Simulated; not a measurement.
**Run report: MgSi₁₇N₂₄ (charge +1), single-point calculation (part 1 of 2)**

- system: MgSi₁₇N₂₄ (defect cell, 42 atoms in the cell, total charge +1)
- method: DFT, HSE06, PAW, plane waves (unnamed code)

Figures and captions count atoms from 1; the log counts them from 0 in places.

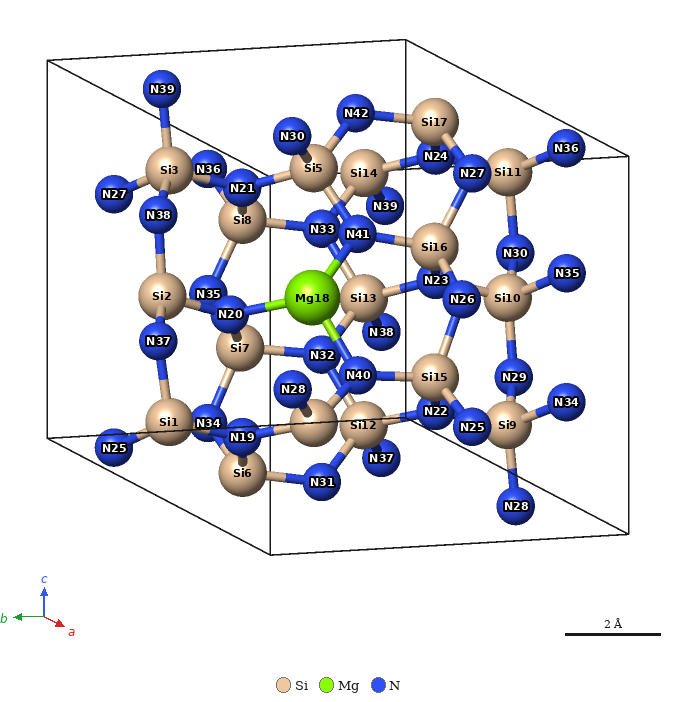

*The input geometry (ball-and-stick view of the cell of the calculation, seen at an oblique angle; atoms are numbered from 1 in the order of the input).*

Near neighbours in the crystal (not all of them lie inside the picture): Si has 4 N at 1.67 to 1.75 Å; Mg has 4 N at 1.92 to 1.95 Å; N has 3 Si at 1.71 to 1.75 Å; N has 1 Mg at 1.92 to 1.95 Å and 2 Si at 1.67 to 1.71 Å.

**The input**
```yaml
crystal:
  lattice:
    - [7.624715, 0.000000, 0.000000]
    - [-3.812357, 6.603197, 0.000000]
    - [0.000000, 0.000000, 8.731299]
  atoms:
    - { symbol: Si, position: [0.170427, 0.765188, 0.083118] }
    - { symbol: Si, position: [0.168236, 0.783509, 0.416047] }
    - { symbol: Si, position: [0.170049, 0.764549, 0.749072] }
    - { symbol: Si, position: [0.229765, 0.399285, 0.078611] }
    - { symbol: Si, position: [0.229125, 0.399032, 0.752478] }
    - { symbol: Si, position: [0.591596, 0.822992, 0.081977] }
    - { symbol: Si, position: [0.600572, 0.835616, 0.416759] }
    - { symbol: Si, position: [0.590721, 0.822727, 0.751031] }
    - { symbol: Si, position: [0.827841, 0.230417, 0.248696] }
    - { symbol: Si, position: [0.827070, 0.229811, 0.585098] }
    - { symbol: Si, position: [0.825823, 0.227901, 0.916592] }
    - { symbol: Si, position: [0.764815, 0.593007, 0.248498] }
    - { symbol: Si, position: [0.763266, 0.591599, 0.583864] }
    - { symbol: Si, position: [0.767263, 0.592756, 0.916539] }
    - { symbol: Si, position: [0.413135, 0.175541, 0.243567] }
    - { symbol: Si, position: [0.410738, 0.174848, 0.588320] }
    - { symbol: Si, position: [0.403865, 0.169934, 0.916197] }
    - { symbol: Mg, position: [0.245232, 0.412826, 0.415846], spin: 0.2 }
    - { symbol: N, position: [0.329142, 0.660959, 0.086334] }
    - { symbol: N, position: [0.341368, 0.703277, 0.416911], spin: 0.2 }
    - { symbol: N, position: [0.328587, 0.660909, 0.745825] }
    - { symbol: N, position: [0.672712, 0.335182, 0.243733] }
    - { symbol: N, position: [0.670486, 0.333516, 0.589572] }
    - { symbol: N, position: [0.666604, 0.331563, 0.917346] }
    - { symbol: N, position: [0.336946, 0.023869, 0.080982] }
    - { symbol: N, position: [0.325590, 0.045916, 0.415693] }
    - { symbol: N, position: [0.336412, 0.023359, 0.751157] }
    - { symbol: N, position: [0.970243, 0.296773, 0.081907] }
    - { symbol: N, position: [0.950819, 0.290135, 0.416994], spin: 0.2 }
    - { symbol: N, position: [0.969665, 0.297713, 0.751547] }
    - { symbol: N, position: [0.697453, 0.668158, 0.081712] }
    - { symbol: N, position: [0.690063, 0.663636, 0.416201] }
    - { symbol: N, position: [0.696273, 0.666946, 0.751317] }
    - { symbol: N, position: [0.670410, 0.968598, 0.246039] }
    - { symbol: N, position: [0.670903, 0.968230, 0.587370] }
    - { symbol: N, position: [0.665515, 0.966049, 0.916485] }
    - { symbol: N, position: [0.026796, 0.706858, 0.249351] }
    - { symbol: N, position: [0.025735, 0.706247, 0.582674] }
    - { symbol: N, position: [0.027936, 0.697421, 0.916140] }
    - { symbol: N, position: [0.319411, 0.332345, 0.228514], spin: 0.2 }
    - { symbol: N, position: [0.318780, 0.332439, 0.602744], spin: 0.2 }
    - { symbol: N, position: [0.298944, 0.325458, 0.915467] }
  symmetry: { detect: false }
kpoints:
  mp_grid: { grid: [1, 1, 1], shift: [0.25, 0.25, 0.25] }
hamiltonian:
  xc: hse06
total_charge: 1
magnetization:
  spin_polarized: true
scf:
  occupations: { method: fermi_dirac, width: 0.01 }
output:
  forces: true
  eigenvalues: true
  populations: true
  charged_corrections: { epsilon: 8 }
  eigenstates: { kpoints: [[0.25, 0.25, 0.25]], e_range: [-6.0, 6.0], localisation: true }
```

Hardware: 8 threads of Arm Neoverse-V1, 18 GiB of memory available, shared host.

Command:
```bash
dft run in.yaml --threads 8 --pin off --max-ram 17100MiB --runs-dir r --events-out ev --progress --plain
```

**Output**
```
Pseudopotentials: kind: paw
Functional definition: HSE06
  parameter a = 0.25
  parameter omega = 0.11/bohr
  exchange = pbe_x - a*pbe_x_sr(omega) + a*exact_x_sr(omega)
  correlation = pbe_c
Crystal: 42 atoms, lattice volume = 439.599 Å³
Basis set: ecut = 420 eV, 8663 PW (Γ), exchange–correlation on 108×108×120 points (8 copies of the dense FFT grid, shifted against one another)
Bands: 141, of which v1, the nominal top of the filled ones, is band 99 counted from 1 (98 counted from 0)
Symmetry: 1 space group operations
k-points: 1
Non-local potential: Si, projectors of the file, l = 0: 2, l = 1: 2, l = 2: 2
Non-local potential: Mg, projectors of the file, l = 0: 3, l = 1: 2, l = 2: 1
Non-local potential: N, projectors of the file, l = 0: 2, l = 1: 2, l = 2: 1
PAW form: soft (Blöchl's): semilocal exchange-correlation on the pseudo side does not see the compensation charge
PAW frozen core: Si, regenerated for the run's functional, and the local potential with it (the file was generated under x = pbe(κ = 0.804, μ = 0.2195149727645171), c = pbe(β = 0.06672455060314922))
PAW frozen core: Mg, regenerated for the run's functional, and the local potential with it (the file was generated under x = pbe(κ = 0.804, μ = 0.2195149727645171), c = pbe(β = 0.06672455060314922))
PAW frozen core: N, regenerated for the run's functional, and the local potential with it (the file was generated under x = pbe(κ = 0.804, μ = 0.2195149727645171), c = pbe(β = 0.06672455060314922))
PAW one-centre angular grid: Si, 110 points (default); XC on 64 Gauss nodes
PAW one-centre angular grid: Mg, 110 points (default); XC on 96 Gauss nodes
PAW one-centre angular grid: N, 110 points (default); XC on 64 Gauss nodes
Initial density: superposition of atomic densities (chi_scale 0.1, normalization cell, long waves kept (reshape's long-wave potential 0.25 eV rms))
Starting moments: Σ|m| = 1 μB on 5 of 42 sites
Initial wavefunctions: pseudopotential atomic-orbital guess
Functional: x = pbe(κ = 0.804, μ = 0.2195149727645171), c = pbe(β = 0.06672455060314922), warm-up for x = pbe(κ = 0.804, μ = 0.2195149727645171) + 0.25 (exact − pbe) at short range (hse, ω = 0.20786987370883472 Å⁻¹), c = pbe(β = 0.06672455060314922); HSE06 as pw.x's `hse` composes it (authors' and Libxc's form: `xc: wpbeh`)
iter 1 solved again at ethr=6.42e-2 eV; its pass at ethr=1.00e-1 eV (dr2=1.26e2 eV) is discarded
SCF iter   1: F=—  HF=-22032.077836 eV  |F-HF|=—  |Δ(HF+E_count)|=         —  Δρ=8.06e-2 (↑7.80e-2 ↓8.06e-2)  dr2=1.26e2  dr2_m=1.64e-1  M=0.539 μB ∫|m|=0.653 μB  β_m=0.30  ethr=6.42e-2  ⟨swp⟩=2.0  Hψ=1562  notcnv=0
preconditioner: auto → none  [insulator: Δε(μ)=0.024 eV  Ē_g=15.323 eV  σ=0.010 eV  W_gap=0.54  n_scr=108 (ndim 8)  ℏωp=24.3 eV  f_vac=0.010  D(μ)=35.54/eV (n_scr^D=430)]
SCF iter   2: F=—  HF=-22001.985828 eV  |F-HF|=—  |Δ(HF+E_count)|=    3.01e1  Δρ=3.97e-2 (↑3.90e-2 ↓3.97e-2)  dr2=3.60e1  dr2_m=1.19e-1  M=0.995 μB ∫|m|=1.028 μB  β_m=0.30  ethr=6.40e-2  ⟨swp⟩=5.0  Hψ=688  notcnv=0  defer=6
SCF iter   3: F=—  HF=-21999.712202 eV  |F-HF|=—  |Δ(HF+E_count)|=    2.27e0  Δρ=3.10e-2 (↑2.69e-2 ↓3.10e-2)  dr2=2.18e1  dr2_m=7.91e-2  M=0.929 μB ∫|m|=1.074 μB  β_m=0.30  ethr=1.83e-2  ⟨swp⟩=6.0  Hψ=829  notcnv=0
SCF iter   4: F=—  HF=-21996.470768 eV  |F-HF|=—  |Δ(HF+E_count)|=    3.24e0  Δρ=2.03e-2 (↑1.79e-2 ↓2.03e-2)  dr2=6.48e0  dr2_m=5.38e-2  M=0.996 μB ∫|m|=1.043 μB  β_m=0.30  ethr=1.11e-2  ⟨swp⟩=5.0  Hψ=658  notcnv=0
SCF iter   5: F=—  HF=-21996.478431 eV  |F-HF|=—  |Δ(HF+E_count)|=   7.66e-3  Δρ=1.81e-2 (↑1.40e-2 ↓1.81e-2)  dr2=4.80e0  dr2_m=1.44e-1  M=1.000 μB ∫|m|=1.276 μB  β_m=0.30  ethr=3.29e-3  ⟨swp⟩=6.0  Hψ=734  notcnv=0
SCF iter   6: F=—  HF=-21996.108490 eV  |F-HF|=—  |Δ(HF+E_count)|=   3.70e-1  Δρ=1.30e-2 (↑8.91e-3 ↓1.30e-2)  dr2=1.95e0  dr2_m=1.66e-1  M=1.000 μB ∫|m|=1.394 μB  β_m=0.30  ethr=2.44e-3  ⟨swp⟩=4.0  Hψ=604  notcnv=0
SCF iter   7: F=—  HF=-21996.151500 eV  |F-HF|=—  |Δ(HF+E_count)|=   4.30e-2  Δρ=1.14e-2 (↑9.18e-3 ↓1.14e-2)  dr2=2.66e0  dr2_m=9.38e-2  M=1.000 μB ∫|m|=1.288 μB  β_m=0.30  ethr=9.92e-4  ⟨swp⟩=5.0  Hψ=664  notcnv=0  defer=2
SCF iter   8: F=—  HF=-21996.121903 eV  |F-HF|=—  |Δ(HF+E_count)|=   2.96e-2  Δρ=9.09e-3 (↑9.09e-3 ↓8.45e-3)  dr2=1.88e0  dr2_m=7.02e-2  M=1.001 μB ∫|m|=1.642 μB  β_m=0.30  ethr=9.92e-4  ⟨swp⟩=4.0  Hψ=629  notcnv=0
SCF iter   9: F=—  HF=-21996.001330 eV  |F-HF|=—  |Δ(HF+E_count)|=   1.21e-1  Δρ=4.29e-3 (↑3.06e-3 ↓4.29e-3)  dr2=1.95e-1  dr2_m=3.02e-2  M=1.003 μB ∫|m|=1.359 μB  β_m=0.30  ethr=9.53e-4  ⟨swp⟩=2.0  Hψ=564  notcnv=0
SCF iter  10: F=—  HF=-21996.003596 eV  |F-HF|=—  |Δ(HF+E_count)|=   2.27e-3  Δρ=2.76e-3 (↑2.55e-3 ↓2.76e-3)  dr2=6.41e-2  dr2_m=1.84e-2  M=1.001 μB ∫|m|=1.460 μB  β_m=0.30  ethr=9.88e-5  ⟨swp⟩=7.0  Hψ=695  notcnv=0
Mixer restart at iter 10: flushing history
spin-set hold released at iteration 10 (site moments contracting): the magnetisation degrees of freedom join the quasi-Newton model from the next iteration; the mixer history was flushed
SCF iter  11: F=—  HF=-21996.033816 eV  |F-HF|=—  |Δ(HF+E_count)|=   3.02e-2  Δρ=4.08e-3 (↑3.88e-3 ↓4.08e-3)  dr2=3.86e-1  dr2_m=1.49e-2  M=1.002 μB ∫|m|=1.303 μB  β_m=0.14  ethr=3.25e-5  ⟨swp⟩=6.0  Hψ=791  notcnv=0  recentre
SCF iter  12: F=—  HF=-21996.005102 eV  |F-HF|=—  |Δ(HF+E_count)|=   2.87e-2  Δρ=2.18e-3 (↑2.18e-3 ↓2.18e-3)  dr2=3.46e-2  dr2_m=1.38e-2  M=1.001 μB ∫|m|=1.460 μB  β_m=0.14  ethr=3.25e-5  ⟨swp⟩=6.0  Hψ=739  notcnv=0
SCF iter  13: F=—  HF=-21996.008597 eV  |F-HF|=—  |Δ(HF+E_count)|=   3.49e-3  Δρ=1.92e-3 (↑1.73e-3 ↓1.92e-3)  dr2=2.88e-2  dr2_m=9.60e-3  M=1.001 μB ∫|m|=1.430 μB  β_m=0.03  ethr=1.76e-5  ⟨swp⟩=4.0  Hψ=603  notcnv=0
iter 14 solved again at ethr=9.89e-7 eV; its pass at ethr=1.46e-5 eV (dr2=1.95e-3 eV) is discarded
SCF iter  14: F=—  HF=-21996.008921 eV  |F-HF|=—  |Δ(HF+E_count)|=   3.24e-4  Δρ=1.46e-3 (↑1.41e-3 ↓1.46e-3)  dr2=1.93e-3  dr2_m=7.59e-3  M=1.001 μB ∫|m|=1.440 μB  β_m=0.04  ethr=9.89e-7  ⟨swp⟩=2.0  Hψ=1078  notcnv=0
SCF iter  15: F=—  HF=-21996.013047 eV  |F-HF|=—  |Δ(HF+E_count)|=   4.13e-3  Δρ=1.02e-3 (↑9.19e-4 ↓1.02e-3)  dr2=4.71e-4  dr2_m=3.62e-3  M=1.001 μB ∫|m|=1.450 μB  β_m=0.10  ethr=9.79e-7  ⟨swp⟩=5.5  Hψ=630  notcnv=0
SCF iter  16: F=—  HF=-21996.016723 eV  |F-HF|=—  |Δ(HF+E_count)|=   3.68e-3  Δρ=5.04e-4 (↑5.04e-4 ↓4.59e-4)  dr2=8.42e-4  dr2_m=7.07e-4  M=1.000 μB ∫|m|=1.480 μB  β_m=0.29  ethr=2.39e-7  ⟨swp⟩=5.5  Hψ=875  notcnv=0  defer=3
SCF iter  17: F=—  HF=-21996.017177 eV  |F-HF|=—  |Δ(HF+E_count)|=   4.54e-4  Δρ=5.52e-4 (↑3.56e-4 ↓5.52e-4)  dr2=1.63e-3  dr2_m=6.52e-4  M=1.000 μB ∫|m|=1.492 μB  β_m=0.38  ethr=2.39e-7  ⟨swp⟩=3.5  Hψ=644  notcnv=0
SCF iter  18: F=—  HF=-21996.017664 eV  |F-HF|=—  |Δ(HF+E_count)|=   4.88e-4  Δρ=4.60e-4 (↑3.94e-4 ↓4.60e-4)  dr2=6.11e-4  dr2_m=6.52e-4  M=1.000 μB ∫|m|=1.508 μB  β_m=0.47  ethr=2.39e-7  ⟨swp⟩=3.0  Hψ=595  notcnv=0
Initial density: handed on by an earlier stage of this run
Starting moments: Σ|m| = 1 μB on 5 of 42 sites; this step starts from the density that it was given
Initial wavefunctions: those handed on with the density
Functional: x = pbe(κ = 0.804, μ = 0.2195149727645171) + 0.25 (exact − pbe) at short range (hse, ω = 0.20786987370883472 Å⁻¹), c = pbe(β = 0.06672455060314922); HSE06 as pw.x's `hse` composes it (authors' and Libxc's form: `xc: wpbeh`)
Exchange kernel: α = 0.2500, screened, ω = 0.2079 Å⁻¹, Wigner–Seitz truncation, v(0) = 745.9571 eV·Å³, q-mesh 1×1×1, nearest image of the exchange supercell L = 7.62 Å, pair-density grid 36×36×45, without the augmentation charges, whose exchange is taken in its separable form (sized by the pseudopotential files, 45×45×60 at the most)
Frozen-core exchange: fock
preconditioner: auto → none  [insulator: Δε(μ)=0.750 eV  Ē_g=16.294 eV  σ=0.010 eV  W_gap=1.00  n_scr=108 (ndim 8)  ℏωp=24.3 eV  f_vac=0.038  D(μ)=0.00/eV (n_scr^D=0)]
hybrid outer 1: dexx = +5.305e-1 eV, tail = 5.43e-4 eV
preconditioner: auto → none  [insulator: Δε(μ)=0.768 eV  Ē_g=16.325 eV  σ=0.010 eV  W_gap=1.00  n_scr=108 (ndim 8)  ℏωp=24.3 eV  f_vac=0.038  D(μ)=0.00/eV (n_scr^D=0)]
SCF iter  11: F=—  HF=-22004.806070 eV  |F-HF|=—  |Δ(HF+E_count)|=   1.12e-8  Δρ=1.28e-6 (↑1.28e-6 ↓6.29e-7)  dr2=1.82e-8  dr2_m=2.42e-9  M=1.000 μB ∫|m|=2.953 μB  β_m=0.63  ethr=8.99e-12  ⟨swp⟩=6.0  Hψ=776  notcnv=0
SCF iter  12: F=—  HF=-22004.806070 eV  |F-HF|=—  |Δ(HF+E_count)|=   4.86e-9  Δρ=6.39e-7 (↑6.39e-7 ↓4.10e-7)  dr2=3.28e-9  dr2_m=7.77e-10  M=1.000 μB ∫|m|=2.953 μB  β_m=0.63  ethr=7.02e-12  ⟨swp⟩=6.0  Hψ=699  notcnv=0
SCF iter  13: F=—  HF=-22004.806070 eV  |F-HF|=—  |Δ(HF+E_count)|=  1.82e-10  Δρ=3.57e-7 (↑3.57e-7 ↓2.54e-7)  dr2=1.09e-9  dr2_m=3.08e-10  M=1.000 μB ∫|m|=2.953 μB  β_m=0.76  ethr=5.19e-12 (applied; sched 1.37e-12)  ⟨swp⟩=5.5  Hψ=644  notcnv=0  defer=2
SCF iter  14: F=—  HF=-22004.806070 eV  |F-HF|=—  |Δ(HF+E_count)|=  6.51e-10  Δρ=2.66e-7 (↑2.66e-7 ↓1.32e-7)  dr2=6.48e-10  dr2_m=1.12e-10  M=1.000 μB ∫|m|=2.953 μB  β_m=0.80  ethr=4.19e-12 (applied; sched 1.00e-12)  ⟨swp⟩=3.0  Hψ=515  notcnv=0
SCF iter  15: F=—  HF=-22004.806070 eV  |F-HF|=—  |Δ(HF+E_count)|=  1.20e-10  Δρ=1.72e-7 (↑1.72e-7 ↓8.25e-8)  dr2=4.16e-10  dr2_m=3.17e-11  M=1.000 μB ∫|m|=2.953 μB  β_m=0.71  ethr=3.77e-12 (applied; sched 1.00e-12)  ⟨swp⟩=2.5  Hψ=482  notcnv=0
SCF iter  16: F=-22004.806070 eV  HF=-22004.806070 eV  |F-HF|=9.09e-11  |Δ(HF+E_count)|=  7.64e-11  Δρ=7.41e-8 (↑5.70e-8 ↓7.41e-8)  dr2=1.05e-10  dr2_m=8.40e-12  M=1.000 μB ∫|m|=2.953 μB  ethr=3.77e-12 (applied; sched 1.00e-12)  ⟨swp⟩=2.5  Hψ=482  notcnv=0
SCF 3 converged in 16 iterations: F = -22004.806070 eV  dr2 = 1.05e-10
  Residual-converged pass: ⟨swp⟩=3.0  Hψ=636  notcnv=0  max |occ|·‖R‖ = 1.6e-7 eV (tolerance 2.7e-7 eV)  dr2=1.17e-10  dr2_m=7.69e-12  dr2_onsite=2.52e-12  max |Δocc| = 5.3e-26
  greatest PAW one-centre occupation: 1.000 electrons in one spin orbital (limit 2), on the Mg atom at site 17 (counted from 0), in its partial waves of l = 1
hybrid outer 2: dexx = +3.247e-4 eV, tail = 2.47e-7 eV, Δε = 1.30e-2 eV (about 5.56e-4 eV left of the loop's levels), ΔF = 4.09e-2 eV/Å (tail 3.06e-3)
```
